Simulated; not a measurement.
# Lattice dynamics of Li(110) slab, 3 layers, part 2 of 2

Task: relax Li(110) slab, 3 layers, then find its harmonic phonons.

DFT PBE, scalar-relativistic, plane waves, PAW; PAW set soft_1.

So far. Step 2 (Relaxation): The program solves this slab on a cell height of its own, 33.7 Å, in place of the one typed.

**3. Relaxing to small forces for the phonons**

Phonons need a cell at rest on their own settings, so the relaxation is repeated with tight tolerances on forces and stress, using the mesh and the filling of the phonon run that follows.

Input file input.yaml:

```yaml
crystal:
  lattice:
    - [1.6329939028, 2.5625197283, 0.0]
    - [-1.6329939028, 2.5625197283, 0.0]
    - [0.0, 0.0, 33.6711858045]
  atoms:
    - { symbol: Li, position: [0.0, 0.0, 0.1961396558] }
    - { symbol: Li, position: [0.5, 0.5, 0.266334695] }
    - { symbol: Li, position: [0.0, 0.0, 0.3365297341] }
  periodic: [true, true, false]
kpoints:
  mp_grid: { grid: [16, 16, 1] }
hamiltonian:
  xc: pbe
  pseudopotentials: { kind: paw, paw: { folder: soft_1 } }
scf:
  occupations: { method: methfessel_paxton, width: 0.2 }
output:
  forces: true
  stress: true
  eigenvalues: true
  write_density: true
  write_potential: true
  elf: true
  volumetric_format: npy
relax:
  adjacent_minimum: "off"
  f_tol: 0.001
  max_steps: 60
  cell: { stress_2d_tol: 0.002 }
```

Run with:

```
dft run input.yaml --threads 4 --pin off --max-ram 16384MiB --backend cpu --events-out ev --progress --plain --runs-dir out
```

Numbers of over 12 decimals in the logs are rounded to 6 here.

The log of the run:

```text
[...]
Crystal: 3 atoms, lattice volume = 281.799 Å³
Basis set: ecut = 420 eV, 5445 PW (Γ), exchange–correlation on 48×48×480 points (8 copies of the dense FFT grid, shifted against one another)
Bands: 9, of which v1, the nominal top of the filled ones, is band 5 counted from 1 (4 counted from 0)
Symmetry: 8 space group operations
[...]
k-points: 73 of 256
[...]
--- Band table (eV; the first three rows and the last of 73) ---
[...]
--- Relaxed structure (6 steps of the walk, 6 accepted, 1 SCFs on fresh bases) ---
[...]
cell:  # Å, volume = 281.4909 Å³
    - [1.634306, 2.557659, 0.0]
    - [-1.634306, 2.557659, 0.0]
    - [0.0, 0.0, 33.6711858045]
  atoms:
    - { symbol: Li, position: [0, 0, 0.196107] }
    - { symbol: Li, position: [0.500000, 0.500000, 0.266335] }
    - { symbol: Li, position: [0, 0, 0.336563] }
[key lines of the parts left out:]
SCF converged after 6 iterations
Free energy (F): -613.548503 eV
Fermi energy:    -3.339996 eV
P = ½ c Tr σ = 0.0001 N/m
```

Elapsed: 25 s, on 4 threads of Arm Neoverse V1, shared host; peak memory 0.63 GiB; 94 s of CPU time.

Relaxation path:

```
step  energy less that of the first step (eV)  largest force component (eV/Å)  volume (Å³)
   1                                   0.0000                          0.0015       281.80
   2                                   0.0000                          0.0001       281.67
   3                                   0.0000                          0.0005       281.50
   4                                   0.0000                          0.0002       281.44
   5                                   0.0000                          0.0001       281.46
   6                                   0.0000                          0.0000       281.49
  7*                                   0.0000                          0.0000       281.49
```

Relaxation steps marked * repeat the geometry before them on a plane-wave basis chosen anew for their cell, so energy and pressure can jump there.

The run keeps the 8 symmetry operations that it works with, so distortions that break them were not tested.

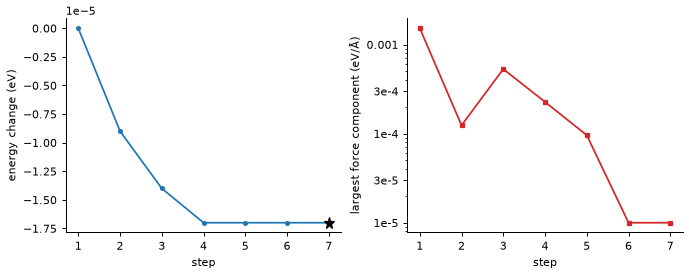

Energy and largest force along the relaxation. Stars mark steps on a basis chosen anew.

```
cell as run  before  after  change
      a (Å)   3.039  3.035  -0.1 %
      b (Å)   3.039  3.035  -0.1 %
      γ (°)   65.02  65.16  +0.2 %
```

Final coordinates:

```
Li
1.0
     1.63431    2.55766    0.00000
    -1.63431    2.55766    0.00000
     0.00000    0.00000   33.67119
Li
3
Cartesian
  0.0000 0.0000 6.6031
  0.0000 2.5577 8.9678
  0.0000 0.0000 11.3325
```

This step gave:

```
area per atom : 2.787 Å²
```

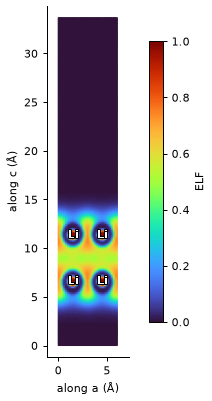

ELF in the ac plane at fractional y = 0.000, with atoms of Li within 0.2 Å of it. It is the smooth field of the valence electrons, not physical close to the nuclei. The map starts off the cell's origin, so that atoms lie inside it.

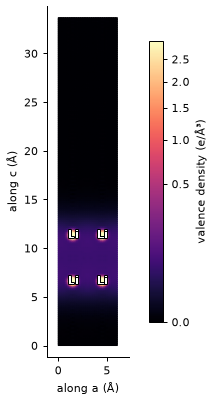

Valence density in the ac plane at fractional y = 0.000, with atoms of Li within 0.2 Å of it. It is the smooth field of the valence electrons, not physical close to the nuclei. The map starts off the cell's origin, so that atoms lie inside it. The colour scale is stretched toward low values.

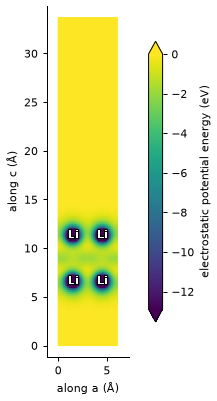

Electrostatic potential energy in the ac plane at fractional y = 0.000, with atoms of Li within 0.2 Å of it. With pseudopotentials it is smooth inside the atoms' cores, unlike the true potential. The map starts off the cell's origin, so that atoms lie inside it.

The largest force component left is 0.0026 meV/Å, within the tolerances set.

**4. Zone-centre response**

The zone centre comes first: it holds the modes that light can see, as far as symmetry allows. No field response is asked, since the mesh shows no gap.

input.yaml, the sections that differ from step 3:

```yaml
crystal:
  lattice:
    - [1.6343058381, 2.5576591677, 0.0]
    - [-1.6343058381, 2.5576591677, 0.0]
    - [0.0, 0.0, 33.6711858045]
  atoms:
    - { symbol: Li, position: [0.0, 0.0, 0.196106582] }
    - { symbol: Li, position: [0.5, 0.5, 0.266334695] }
    - { symbol: Li, position: [0.0, 0.0, 0.336562808] }
  periodic: [true, true, false]
output:
  eigenvalues: true
phonons:
  method: dfpt
# kpoints, hamiltonian, scf: as in step 3
# relax: removed
```

The log of the run:

```text
Warning: crystal.symmetry: narrowed to the stabiliser of the run's FFT grids — unitary ops 8 → 4. A phonons.method: dfpt run fills in the rows of the dynamical matrix that it does not solve by its symmetry operations, which is exact only for operations that map its FFT grids onto themselves: filled in by any other, the frequencies could depend on the order in which like atoms are typed, or, by more than the grids' own error, on where the crystal sits among the grids' points. Excluded: 4 operations. The run can therefore solve more perturbations, solve them on more k-points, or both, and cost more. [rest of the remark cut]
[...]
Crystal: 3 atoms, lattice volume = 281.491 Å³
Basis set: ecut = 420 eV, 5449 PW (Γ), exchange–correlation on 48×48×480 points (8 copies of the dense FFT grid, shifted against one another)
Bands: 9, of which v1, the nominal top of the filled ones, is band 5 counted from 1 (4 counted from 0)
Symmetry: 8 space group operations
k-points: 73 of 256 (irreducible under 4 space group operations)
[...]
SCF iter   1: F=—  HF=-614.294418 eV  |F-HF|=—  |Δ(HF+E_count)|=         —  Δρ=8.88e-3  dr2=4.13e0  ethr=3.10e-3  ⟨swp⟩=10.8  Hψ=7764  notcnv=0
[...]
SCF iter   2: F=—  HF=-614.314923 eV  |F-HF|=—  |Δ(HF+E_count)|=   2.05e-2  S|Δr|=    0.00e0  Δρ=1.13e-2  dr2=7.05e0  ethr=3.10e-3  ⟨swp⟩=6.2  Hψ=8342  notcnv=0
automatic band count: the SCF goes on with 13 bands, as 9 were too few: they end inside the smearing window of the response
SCF iter   3: F=—  HF=-613.577659 eV  |F-HF|=—  |Δ(HF+E_count)|=   7.37e-1  S|Δr|=    0.00e0  Δρ=3.11e-3  dr2=3.20e-1  ethr=3.10e-3  ⟨swp⟩=2.8  Hψ=2154  notcnv=0  defer=172
[...]
SCF iter  12: F=-613.548503 eV  HF=-613.548503 eV  |F-HF|=1.32e-11  |Δ(HF+E_count)|=  4.64e-11  S|Δr|=    0.00e0  Δρ=6.85e-9  dr2=2.30e-13  ethr=1.00e-12  ⟨swp⟩=18.2  Hψ=8904  notcnv=0
the search or the solves at the SCF's close seem to have found levels that the self-consistency loop had missed (the run counts 1). By its estimate they hold under 1e-12 electrons; where the run keeps them, the occupations were computed again with them
SCF 1 converged in 12 iterations: F = -613.548503 eV  dr2 = 2.30e-13
[...]
DFPT response loops at Γ: preconditioner auto → none (partly filled bands, converged f_vac=0.690); β = 0.50; Broyden in place of MSR1
SCF converged after 12 iterations
[...]
Free energy (F): -613.548503 eV
[...]
Internal energy: -613.548519 eV  (E = F + TS)
E sigma→0 (E₀):  -613.548507 eV
Entropy (-TS):   0.000017 eV (0.006 meV/atom)
Fermi energy:    -3.339997 eV
[...]
--- Band table (eV; the first three rows and the last of 73) ---
  k-point 0: bands = [... 1 lower, -50.2633, -49.8178, -6.6472, -5.6154, -3.9860, -2.9990, -0.4404 (-0.4487°), -0.1957 (-0.2245°), ... 4 higher]
  k-point 1: bands = [... 1 lower, -50.2629, -49.8174, -6.5899, -5.5572, -3.9220, -2.9226, -0.3725 (-0.3803°), -0.1196 (-0.1482°), ... 4 higher]
  k-point 2: bands = [... 1 lower, -50.2619, -49.8164, -6.4178, -5.3832, -3.7320, -2.6935, -0.1720 (-0.1787°), 0.1086 (0.0806°), ... 4 higher]
  k-point 72: bands = [... 1 lower, -50.2504, -49.8048, -3.2560, -2.0567, -0.5347, 0.0404, 0.2102, 1.5580, ... 4 higher]
  ° read free of the cell's end (the report's vacuum.weakly_bound_levels)
--- Phonons (Γ-DFPT): 9 representative perturbations + reference, on 73 of 256 k-points (Σ response iterations 30) ---
  ASR residual: 1.639e-6 → 0.000e0 eV/Å²; symmetrization residual: 1.858e-7 eV/Å²
  The last average, over the group as it would stand without the narrowing to the FFT grids, took up to 1.850e-7 eV/Å² of the zone centre's force constants
  ASR residual per site (eV/Å²): 1.59e-6 1.64e-6 1.50e-6
  Γ frequencies (cm⁻¹): -59.99 -34.84 0.00 0.00 0.00 106.52 175.51 181.80 301.74
  non-analytic LO–TO correction: not included (Born effective charges unavailable; polar crystals: no LO–TO splitting at Γ)
```

Wall time 38 s (4 threads); peak memory 1 GiB.

This step gave:

| Quantity | Value |
| --- | --- |
| sum-rule residual before enforcement | 1.64e-6 eV/Å² |
| point group | mmm |
| highest optical mode at the zone centre (no LO-TO term) | 301.7 cm⁻¹ |
| lowest optical zone-centre mode | -59.99 cm⁻¹ |

Patterns of degenerate modes are one choice out of their space. Modes at Γ (negative means imaginary):

```
mode  frequency (cm⁻¹)  symmetry
   1             -60.0       B2u
   2             -34.8       B3g
   3               0.0  acoustic
   4               0.0  acoustic
   5               0.0  acoustic
   6             106.5       B2g
   7             175.5        Ag
   8             181.8       B3u
   9             301.7       B1u
```

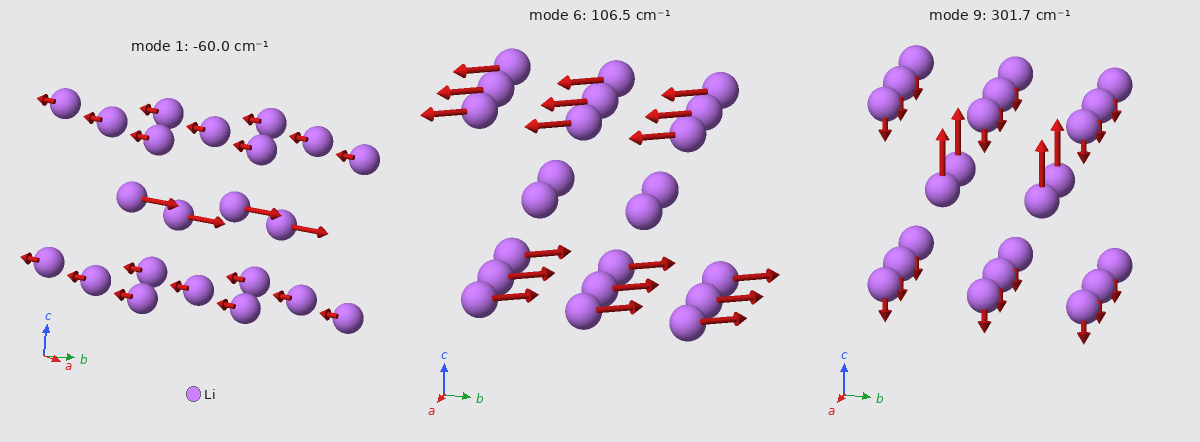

Displacement patterns of modes 1, 6 and 9 at Γ; arrows are exaggerated. 2×2×1 cells are drawn. Some periodic images of atoms are drawn too.

Before it was imposed, the acoustic sum rule was missed by 1.6e-6 eV/Å². Small misses are needed for a sound result but don't prove that mesh and cutoff are converged. The lowest optical mode is imaginary, 60.0i cm⁻¹, so the energy falls along it.

**5. Phonons on a q mesh**

Stability and thermal properties need the whole zone. Linear response on a 4×4×1 q mesh gives force constants as far as a supercell of that size would.

input.yaml, as its differences from that of step 4:

```diff
@@ -21 +21,6 @@
   method: dfpt
+  qmesh: [4, 4, 1]
+  temperatures: { t_max: 1000, t_step: 50 }
+  qpath:
+    path: [[0.0, 0.0, 0.0], [0.5, 0.5, 0.0], [0.64792454, 0.35207546, 0.0]]
+    npoints: 10
```

The log of the run:

```text
[...]
Crystal: 3 atoms, lattice volume = 281.491 Å³
Basis set: ecut = 420 eV, 5449 PW (Γ), exchange–correlation on 48×48×480 points (8 copies of the dense FFT grid, shifted against one another)
Bands: 9, of which v1, the nominal top of the filled ones, is band 5 counted from 1 (4 counted from 0)
Symmetry: 8 space group operations
k-points: 73 of 256 (irreducible under 4 space group operations)
[...]
SCF iter   1: F=—  HF=-614.294418 eV  |F-HF|=—  |Δ(HF+E_count)|=         —  Δρ=8.88e-3  dr2=4.13e0  ethr=3.10e-3  ⟨swp⟩=10.8  Hψ=7764  notcnv=0
[...]
SCF iter  12: F=-613.548503 eV  HF=-613.548503 eV  |F-HF|=1.32e-11  |Δ(HF+E_count)|=  4.64e-11  S|Δr|=    0.00e0  Δρ=6.85e-9  dr2=2.30e-13  ethr=1.00e-12  ⟨swp⟩=18.2  Hψ=8904  notcnv=0
[...]
SCF 1 converged in 12 iterations: F = -613.548503 eV  dr2 = 2.30e-13
[...]
phonons: the bands overlap, so this run is a metal and interpolates without the dipole-dipole term. If the crystal is really an insulator or semiconductor, its LO-TO splitting is missing
NSCF: frozen V_eff on 73 k-points
WARN: eigensolver did not converge in 11 slots of this pass, the one above among them; of largest residual over every band (k=55): 1 band(s) unlocked (lowest unlocked band 12, counted from 0; max residual 6.93e-3 eV among the unlocked bands, 6.93e-3 eV over every band); of lowest unlocked band (k=29): band 12
[...]
DFPT response loops at q = (0, 0, 0) (fractional): preconditioner auto → none (partly filled bands, converged f_vac=0.690); β = 0.50; Broyden in place of MSR1
[...]
SCF converged after 12 iterations
[...]
Free energy (F): -613.548503 eV
[...]
Internal energy: -613.548519 eV  (E = F + TS)
E sigma→0 (E₀):  -613.548507 eV
Entropy (-TS):   0.000017 eV (0.006 meV/atom)
Fermi energy:    -3.339997 eV
[...]
--- Band table (eV; the first three rows and the last of 73) ---
  k-point 0: bands = [... 1 lower, -50.2633, -49.8178, -6.6472, -5.6154, -3.9860, -2.9990, -0.4404 (-0.4487°), -0.1957 (-0.2245°), ... 4 higher]
  k-point 1: bands = [... 1 lower, -50.2629, -49.8174, -6.5899, -5.5572, -3.9220, -2.9226, -0.3725 (-0.3803°), -0.1196 (-0.1482°), ... 4 higher]
  k-point 2: bands = [... 1 lower, -50.2619, -49.8164, -6.4178, -5.3832, -3.7320, -2.6935, -0.1720 (-0.1787°), 0.1086 (0.0806°), ... 4 higher]
  k-point 72: bands = [... 1 lower, -50.2504, -49.8048, -3.2560, -2.0567, -0.5347, 0.0404, 0.2102, 1.5580, ... 4 higher]
  ° read free of the cell's end (the report's vacuum.weakly_bound_levels)
--- Phonons (Γ-DFPT): 9 representative perturbations + reference (Σ response iterations 30) ---
  ASR residual: 1.648e-6 → 0.000e0 eV/Å²; symmetrization residual: 2.301e-7 eV/Å²
[...]
ASR residual per site (eV/Å²): 1.60e-6 1.65e-6 1.43e-6
  Γ frequencies (cm⁻¹): -59.99 -34.84 0.00 0.00 0.00 106.52 175.51 181.80 301.74
--- Phonons (arbitrary-q DFPT): 7 irreducible q on the 4×4×1 mesh ---
  q = [0.0000, 0.0000, 0.0000] (star 1, of the zone-centre solve; hermiticity 2.97e-7, symmetrization 9.44e-14, taken by the last average 1.20e-7): -59.99 -34.84 -0.00 0.00 0.00 106.52 175.51 181.80 301.74
  q = [0.0000, 0.2500, 0.0000] (star 4, 9 solved perturbations on 256 of 256 k-point pairs: no pair is spared here; hermiticity 3.48e-7, symmetrization 2.48e-9, taken by the last average 2.49e-7): 61.38 80.24 119.06 123.45 158.94 208.63 224.06 272.01 297.48
[...]
sum rule: each row above includes the acoustic sum rule's correction from the zone centre's row sums; it moved no ω² by more than (0.25 cm⁻¹)²
  mesh force constants: q→R imaginary residual 2.73e-18; ASR residual 1.648e-6 → 0.000e0 eV/Å²; symmetrization residual 8.882e-16 eV/Å²
  interpolated dispersion: 21 rows × 9 modes
  density of states and harmonic sums: on the 24×24×1 q-mesh, interpolated from the force constants of a 4×4×1 supercell (no non-analytic term)
  largest difference from the sums on the solved wave vectors: F 6.49e-2 eV, S 8.46e-5 and C_V 1.99e-5 eV/K
  zero-point energy: 0.112363 eV/cell   skipped modes (ω ≤ 0): 51, of them read as no rigid motion or as one in doubt: 48 (2.656e-1 modes/cell left out, lowest -59.99 cm⁻¹)   left out of the sums: 3.01e-2 of the cell's modes: C_V's classical limit lies that fraction below 3 k_B per atom; for a crystal, a wire or a layer, F and S can be off by more, and a phonons.interpolated_qmesh denser along its periods is the remedy for the sampling
```

Run time: 8 min. Hardware: 4 threads; peak memory 2 GiB; 31 min of CPU time.

Numbers from this step:

```yaml
sum_rule_residual_before_enforcement: 1.65e-6 eV/Å²
lowest_frequency_on_the_path: -59.99 cm⁻¹
highest_frequency_on_the_path_or_at_a_solved_wavevector: 323.8 cm⁻¹
lowest_mode_on_the_q_mesh_acoustic_modes_at_gamma_apart: -59.99 cm⁻¹
```

Frequencies (cm⁻¹) solved at each irreducible wavevector; negative means imaginary. Frequencies by wavevector, by row:

```
q in reciprocal lattice units  star  mode 1  mode 2  mode 3  mode 4  mode 5  mode 6  mode 7  mode 8  mode 9
                        0 0 0     1     -60   -34.8       0       0       0   106.5   175.5   181.8   301.7
                     0 0.25 0     4    61.4    80.2   119.1   123.5   158.9   208.6   224.1     272   297.5
                     0 -0.5 0     2    93.5   121.5   153.1   192.2   201.3   241.5   299.7   314.8   317.1
                  0.25 0.25 0     2   -45.7   128.8   170.9   172.2   200.8     219   231.9   246.2   309.6
                  0.25 -0.5 0     4   102.4   118.5   219.1   230.3   249.9   286.9     293   305.2   312.5
                 0.25 -0.25 0     2   113.3   172.7   212.5   217.1   242.7   243.2   244.5   301.9   306.7
                  -0.5 -0.5 0     1   -51.4   171.7   182.1     226   294.2     305   318.5   319.6   323.8
```

Interpolated from a 4×4×1 q mesh. The phonon branches at the labelled points (cm⁻¹):

```
point  branch 1  branch 2  branch 3  branch 4  branch 5  branch 6  branch 7  branch 8  branch 9
    Γ       -60       -35         0         0         0       106       176       182       302
    Y       -51       172       182       226       294       305       318       320       324
   C0       112       131       236       259       272       297       299       299       320
```

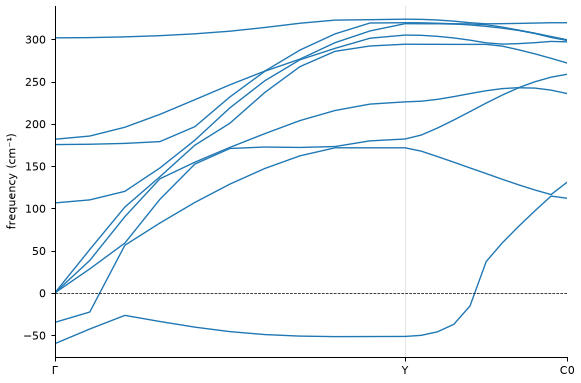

Phonon branches along the path.

The phonon density of states has structure finer than the step of the table below, so its rows give means over 20 cm⁻¹, whole bins alone (the curve runs from -62.5 to 322 cm⁻¹). Peaks (cm⁻¹: height): 107.5: 0.0410, 197.5: 0.0396, 302.5: 0.0797.

Tetrahedra on a 24×24×1 mesh, mean over bins of 5 cm-1. Interpolated from a 4×4×1 q mesh. Table of phonon density of states by wavenumber; means over each step:

```
wavenumber (cm⁻¹)  phonon density of states (1/cm⁻¹/cell)
              -40                                 0.00585
              -20                                 0.00488
                0                                 0.00315
               20                                 0.00407
               40                                 0.00621
               60                                 0.00886
               80                                  0.0120
              100                                  0.0302
              120                                  0.0287
              140                                  0.0251
              160                                  0.0284
              180                                  0.0363
              200                                  0.0353
              220                                  0.0291
              240                                  0.0320
              260                                  0.0267
              280                                  0.0302
              300                                  0.0672
```

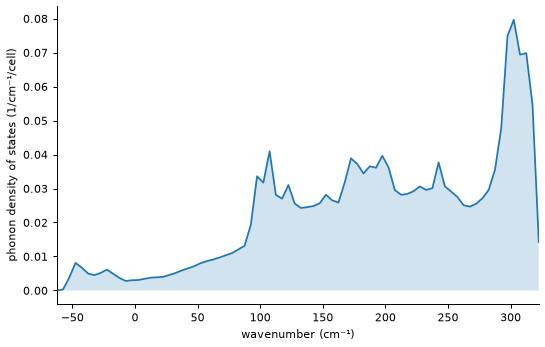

Phonon density of states against wavenumber.

Symmetry leaves 7 wavevectors to solve. The lowest mode among them, the acoustic zeros apart, lies at Γ and is imaginary, 60.0i cm⁻¹, so the energy falls along it.

**6. Results**

```json
{
 "space group after relaxation (within 0.01 Å)": "Cmmm",
 "area per atom": "2.79 Å²",
 "electronic character": "no gap on this mesh",
 "highest optical mode at the zone centre (no LO-TO term)": "302 cm⁻¹",
 "lowest optical zone-centre mode": "-60.0 cm⁻¹",
 "lowest mode on the q mesh (acoustic modes at Γ apart)": "-60.0 cm⁻¹",
 "highest frequency on the path or at a solved wavevector": "324 cm⁻¹",
 "imaginary modes on the 4×4×1 q mesh": "yes"
}
```

What this shows: Modes are clearly imaginary (beyond 10i cm⁻¹) at 3 of the 7 irreducible wavevectors, most at Γ (60.0i cm⁻¹), so this structure is not a minimum of the energy. The optical modes at Γ span -60 to 302 cm⁻¹ (negative means imaginary). With no gap, or one that is small against the smearing, the frequencies hang on the k mesh and the smearing, most of all near Kohn anomalies. In a sheet or slab the interpolated bending branch near Γ is rough, since the rotational sum rule isn't imposed. A phonon run warned that its eigensolver left some bands unconverged in a pass. The starting cell was built on a prototype and not taken from a measurement. These are harmonic frequencies at zero temperature: anharmonic shifts, linewidths and thermal expansion are left out.

[Logs are printed without paths, hosts, clocks, repeated set-up lines and the standing remarks that a program may print on its own settings, such as how far it seeks lower states.]

[Hosts, paths, dates, database ids (printed as entryN), source tags and the programs' standing remarks are cut or masked in the printed files.]
